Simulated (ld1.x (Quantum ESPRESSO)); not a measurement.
# Pseudopotential generation for Mn: PAW, PBEsol

Task: generate the file, and judge it by its errors in other configurations, its logarithmic derivatives, its ghosts and its cutoff.

Program: ld1.x (Quantum ESPRESSO) 7.5. Reference atom: PBEsol, scalar-relativistic, spherical and spin-unpolarised. All values are calculated.

**1. The atom and the settings**

Typed settings, in words:

```json
{
  "element": "manganese (Mn, Z = 25)",
  "type": "PAW",
  "frozen core": "[Ne]",
  "valence charge": "15",
  "reference configuration": "3s2 3p6 3d6 4s1 4p0",
  "partial waves": "3s (bound): rcut 1.40, rcutus 1.75 bohr; 4s (bound): rcut 1.40, rcutus 1.75 bohr; 3p (bound): rcut 1.25, rcutus 1.60 bohr; 4p (bound, empty): rcut 1.25, rcutus 1.60 bohr; 3d (bound): rcut 1.10, rcutus 1.55 bohr; 3d channel at 1.9 Ry: rcut 1.10, rcutus 1.55 bohr",
  "local potential": "all-electron potential smoothed inside 1.30 bohr (lloc = -1)",
  "core correction": "not asked for",
  "augmentation charge": "BESSEL, radius 1.20 bohr"
}
```

The nodes and maxima of the atom's own shells, from an earlier all-electron run, set the scale for the radii.

All-electron outer shells of the reference configuration (PBEsol, scalar-relativistic, ld1.x):

| shell | level (eV) | outermost node (bohr) | outermost maximum (bohr) |
| --- | --- | --- | --- |
| 2s | -738.33 | 0.08 | 0.23 |
| 2p | -625.04 | – | 0.19 |
| 3s | -81.38 | 0.34 | 0.74 |
| 3p | -50.36 | 0.31 | 0.75 |
| 4s | -4.14 | 1.06 | 2.63 |
| 3d | -3.39 | – | 0.77 |
| 4p | -0.89 | 1.18 | 3.79 |

**2. The generation run**

Mn.in reads:

```
 &input
   title='Mn', zed=25., rel=1, dft='PBESOL', iswitch=3,
   config='[Ar] 3d6 4s1 4p0',
   nld=3, rlderiv=1.90, eminld=-8.0, emaxld=5.0, deld=0.04
 /
 &inputp
   pseudotype=3, lpaw=.true., tm=.true., lloc=-1, rcloc=1.30,
   nlcc=.false.,
   which_augfun='BESSEL', rmatch_augfun=1.20,
   file_pseudopw='Mn.UPF', file_wfcaegen='ae.wfc', file_wfcncgen='nc.wfc', file_beta='beta', file_chi='chi', file_wfcusgen='us.wfc'
 /
6
3S  1  0   2.00   0.00  1.40  1.75  0.0
4S  2  0   1.00   0.00  1.40  1.75  0.0
3P  2  1   6.00   0.00  1.25  1.60  0.0
4P  3  1   0.00   0.00  1.25  1.60  0.0
3D  3  2   6.00   0.00  1.10  1.55  0.0
3D  3  2   0.00   1.90  1.10  1.55  0.0
 &test
   configts(1)='3s2 3p6 3d6 4s1 4p0'
 /
```

Launch:

```bash
$ ld1.x < Mn.in > Mn.out
```

What the program wrote to Mn.out (without the banner and most projector matrices):

```text
     Program LD1 v.7.5
     --------------------------- All-electron run ----------------------------

     Mn
     scalar relativistic calculation

     atomic number is 25.00
     dft =PBESOL   lsd =0 sic =0 latt =0  beta=0.20 tr2=1.0E-14
     Exchange-correlation= PBESOL
                           (   1   4  10   8   0   0   0)
     mesh =1187 r(mesh) = 100.09544 a.u. xmin = -7.00 dx = 0.01250
     1 Ry =  13.60569312 eV, c = 137.03599908

     n l     nl                  e(Ry)          e(Ha)          e(eV)
     1 0     1S 1( 2.00)      -471.7469      -235.8735     -6418.4436
     2 0     2S 1( 2.00)       -54.2664       -27.1332      -738.3321
     2 1     2P 1( 6.00)       -45.9396       -22.9698      -625.0400
     3 0     3S 1( 2.00)        -5.9812        -2.9906       -81.3790
     3 1     3P 1( 6.00)        -3.7013        -1.8506       -50.3587
     3 2     3D 1( 6.00)        -0.2492        -0.1246        -3.3910
     4 0     4S 1( 1.00)        -0.3043        -0.1522        -4.1403
     4 1     4P 1( 0.00)        -0.0652        -0.0326        -0.8870

     final scf error:  3.2E-15 reached in  27 iterations

     Etot =   -2314.357796 Ry,   -1157.178898 Ha,  -31488.441945 eV

     Ekin =    2339.578903 Ry,    1169.789452 Ha,   31831.592595 eV
     Encl =   -5534.258779 Ry,   -2767.129389 Ha,  -75297.426607 eV
     Eh   =     982.219043 Ry,     491.109522 Ha,   13363.770884 eV
     Exc  =    -101.896964 Ry,     -50.948482 Ha,   -1386.378818 eV

     normalization and overlap integrals

     s(1S/1S) =  1.000000  <r> =   0.0609  <r2> =    0.0050  r(max) =   0.0400
     s(2S/2S) =  1.000000  <r> =   0.2797  <r2> =    0.0924  r(max) =   0.2331
     s(2P/2P) =  1.000000  <r> =   0.2472  <r2> =    0.0752  r(max) =   0.1885
     s(3S/3S) =  1.000000  <r> =   0.8565  <r2> =    0.8481  r(max) =   0.7361
     s(3P/3P) =  1.000000  <r> =   0.9130  <r2> =    0.9862  r(max) =   0.7547
     s(3D/3D) =  1.000000  <r> =   1.3806  <r2> =    2.7433  r(max) =   0.7739
     s(4S/4S) =  1.000000  <r> =   3.2934  <r2> =   12.6931  r(max) =   2.6343
     s(4P/4P) =  1.000000  <r> =   5.1547  <r2> =   32.3842  r(max) =   3.7853

     ------------------------ End of All-electron run ------------------------

     --------------------- Generating PAW atomic setup --------------------

      Generating local potential from pseudized AE potential:
      Matching radius rcloc =   1.3000

      Local pseudo, rcloc= 1.292 Estimated cut-off energy=    14.93 Ry

      Computing core charge for PAW:

       r > 0.42 : true rho core
       r < 0.42 : rho core = a sin(br)/r    a=  39.99  b=   6.30

      Integrated core pseudo-charge :   3.57
      Wfc-us  3S rcutus= 1.744  Estimated cut-off energy=    18.62 Ry
      Wfc-us  4S rcutus= 1.744  Estimated cut-off energy=    38.44 Ry
      Wfc-us  3P rcutus= 1.618  Estimated cut-off energy=    32.49 Ry
      Wfc-us  4P rcutus= 1.618  Estimated cut-off energy=    61.31 Ry
      Wfc-us  3D rcutus= 1.539  Estimated cut-off energy=    48.49 Ry
      Wfc-us  3D rcutus= 1.539  Estimated cut-off energy=    83.43 Ry

     Required augmentation: BESSEL   radius:    1.200000
     Suggested rho cutoff for augmentation:  67.41 Ry

     Estimated PAW energy = -283.573125 Ryd

     The PAW screened D coefficients
     0.17746     3.33148     0.00000     0.00000     0.00000     0.00000
     3.33148     2.22861     0.00000     0.00000     0.00000     0.00000
     0.00000     0.00000    -2.14531     0.17335     0.00000     0.00000
     0.00000     0.00000     0.17335    -0.07629     0.00000     0.00000
     0.00000     0.00000     0.00000     0.00000    -1.00934    -0.67251
     0.00000     0.00000     0.00000     0.00000    -0.67251    -1.14646

     The PAW descreened D coefficients (US)
     4.33212    -0.25980     0.00000     0.00000     0.00000     0.00000
    -0.25980    -1.11086     0.00000     0.00000     0.00000     0.00000
     0.00000     0.00000     3.81384    -0.68097     0.00000     0.00000
     0.00000     0.00000    -0.68097    -0.75275     0.00000     0.00000
     0.00000     0.00000     0.00000     0.00000     3.43472     1.50220
     0.00000     0.00000     0.00000     0.00000     1.50220    -0.42229

     ------------------- End of pseudopotential generation -------------------

     [... the all-electron block is printed once more ...]


     Computing logarithmic derivative in   1.89154
     Computing logarithmic derivative in   1.89154
     Computing the partial wave expansion
     R is outside the sphere for l=    0 j= 0.00
     R is outside the sphere for l=    0 j= 0.00
     R is outside the sphere for l=    1 j= 0.00
     R is outside the sphere for l=    1 j= 0.00
     R is outside the sphere for l=    2 j= 0.00
     R is outside the sphere for l=    2 j= 0.00

     ---------------------- Testing the pseudopotential ----------------------

     Mn
     scalar relativistic calculation

     atomic number is 25.00   valence charge is 15.00
     dft = SLA  PW   PSX  PSC   lsd =0 sic =0 latt =0  beta=0.20 tr2=1.0E-14
     mesh =1187 r(mesh) = 100.09544 xmin = -7.00 dx = 0.01250

     n l     nl             e AE (Ry)        e PS (Ry)    De AE-PS (Ry)
     1 0     3S   1( 2.00)       -5.98125       -5.98126        0.00001
     2 1     3P   1( 6.00)       -3.70130       -3.70131        0.00001
     3 2     3D   1( 6.00)       -0.24924       -0.24925        0.00001
     2 0     4S   1( 1.00)       -0.30431       -0.30432        0.00001
     3 1     4P   1( 0.00)       -0.06519       -0.06521        0.00001

     eps = 6.6E-15  iter = 12

     Etot =   -2314.357796 Ry,   -1157.178898 Ha,  -31488.441945 eV
     Etotps =  -283.573124 Ry,    -141.786562 Ha,   -3858.208906 eV

     Ekin =     237.549289 Ry,     118.774645 Ha,    3232.022729 eV
     Encl =    -598.350677 Ry,    -299.175338 Ha,   -8140.975688 eV
     Ehrt =     179.125243 Ry,      89.562621 Ha,    2437.123084 eV
     Ecxc =    -101.896979 Ry,     -50.948490 Ha,   -1386.379030 eV

     ---------------------- End of pseudopotential test ----------------------
```

Wall time 1.1 s (1 thread of Neoverse-V1, shared host). (Generation and the later configuration tests together.)

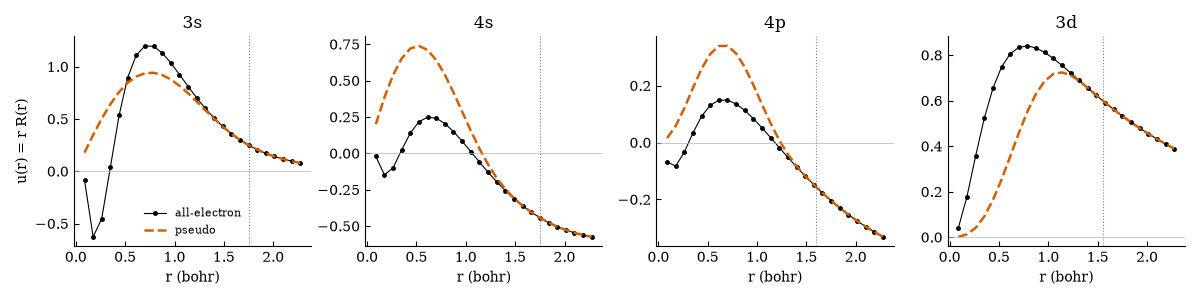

Bound waves of the atom and their pseudo partners (3s, 4s, 4p, 3d), with the matching radii dotted. The curves join 26 sampled radii, too few to resolve the innermost nodes.

**3. Transferability test**

Mn.test.in reads:

```
 &input
   title='Mn', zed=25., rel=1, dft='PBESOL', iswitch=2,
   config='[Ar] 3d6 4s1 4p0'
 /
 &test
   file_pseudo='Mn.UPF', nconf=8,
   configts(1)='3s2 3p6 3d6 4s1 4p0',
   configts(2)='3s2 3p6 3d5 4s2 4p0',
   configts(3)='3s2 3p6 3d5 4s1 4p0',
   configts(4)='3s2 3p6 3d5 4s0 4p0',
   configts(5)='3s2 3p6 3d5 4s0 4p1',
   configts(6)='3s2 3p6 3d5 4s1.5 4p0',
   configts(7)='3s2 3p6 3d5 4s1 4p1',
   configts(8)='3s2 3p6 3d5.5 4s1.5 4p0'
 /
```

Launch:

```bash
$ ld1.x < Mn.test.in > Mn.test.out
```

Mn.test.out, the pseudopotential blocks:

```text
     ---------------------- Testing the pseudopotential ----------------------

     Mn
     scalar relativistic calculation

     atomic number is 25.00   valence charge is 15.00
     dft =SLA  PW   PSX  PSC   lsd =0 sic =0 latt =0  beta=0.20 tr2=1.0E-14
     mesh =1187 r(mesh) = 100.09544 xmin = -7.00 dx = 0.01250

     n l     nl             e AE (Ry)        e PS (Ry)    De AE-PS (Ry)
     1 0     3S   1( 2.00)       -5.98125       -5.98126        0.00001
     2 1     3P   1( 6.00)       -3.70130       -3.70131        0.00001
     3 2     3D   1( 6.00)       -0.24924       -0.24925        0.00001
     2 0     4S   1( 1.00)       -0.30431       -0.30432        0.00001
     3 1     4P   1( 0.00)       -0.06519       -0.06521        0.00001

     eps = 7.8E-15  iter = 11

     Etot =   -2314.357796 Ry,   -1157.178898 Ha,  -31488.441945 eV
     Etotps =  -283.573124 Ry,    -141.786562 Ha,   -3858.208907 eV

     Ekin =     237.549288 Ry,     118.774644 Ha,    3232.022720 eV
     Encl =    -598.350677 Ry,    -299.175338 Ha,   -8140.975686 eV
     Ehrt =     179.125243 Ry,      89.562622 Ha,    2437.123089 eV
     Ecxc =    -101.896979 Ry,     -50.948490 Ha,   -1386.379030 eV

     ---------------------- End of pseudopotential test ----------------------
```

7 tests gave no usable energy difference (3s2 3p6 3d5 4s2 4p0; 3s2 3p6 3d5 4s1 4p0; 3s2 3p6 3d5 4s0 4p0; 3s2 3p6 3d5 4s0 4p1; others); the test run stopped with "negative rho".

**4. Scattering by logarithmic derivatives**

Taken from the files of the generation run. The phase is arctan(r·u′/u) with u = r·R, unwrapped, with energies in Ry. A pole is an energy at which the radial function vanishes at the test radius. The pseudo phase is shifted by a multiple of π to meet the all-electron one at the reference energy. Levels narrower than the energy grid can be missing from the poles. Left out: s, p, where the overlap operator is not positive , so their phases aren't trusted. The last column is the largest difference on the grid between −1 and +1 Ry.

```tsv
channel	radius (bohr)	reference (Ry)	poles AE	poles PS	window around the reference with phases within 0.05 rad (Ry)	largest difference near zero (rad)
d	1.89	-0.25	0.43	0.43	the whole range	0.000
```

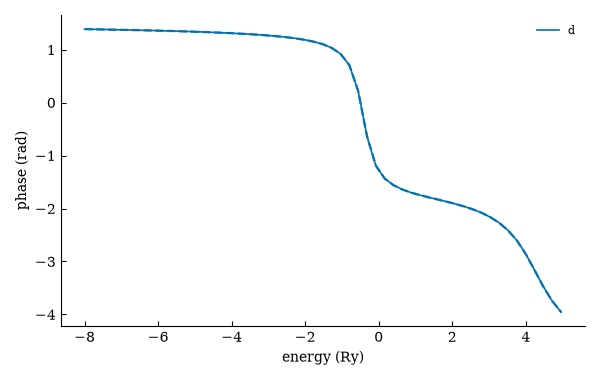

Phases by channel: all-electron solid, pseudo dashed.

**5. Cutoff and ghost test in a Bessel basis**

A separate test, outside the generator: the pseudo-atom's Hamiltonian at the reference potential is diagonalised in spherical Bessel functions j_l(qr) that vanish at 20 bohr, with q² up to the cutoff.

No cutoffs are read. The overlap operator is not positive in s, p (lowest eigenvalue -1.467), so the test is not defined there. The ghost test is not conclusive.

**6. What came out**

| quantity | value |
| --- | --- |
| cutoffs | not determined |
| bound ghosts | not determined |
| configuration tests | no usable energy difference |
| largest phase difference near zero energy, channels read | 0.000 rad |
| lowest eigenvalue of the overlap (Bessel basis) | -1.467 (p) |

The overlap operator is not positive definite in s, p, so a plane-wave run would break down once the basis is large enough. The test run broke off, so later configurations gave nothing; no test gave an energy difference. No cutoffs are read. Ghosts could not be judged. Near zero energy the phases of the channels with partial waves that could be evaluated agree within 0.001 rad. All of this concerns the isolated atom, not yet a solid.
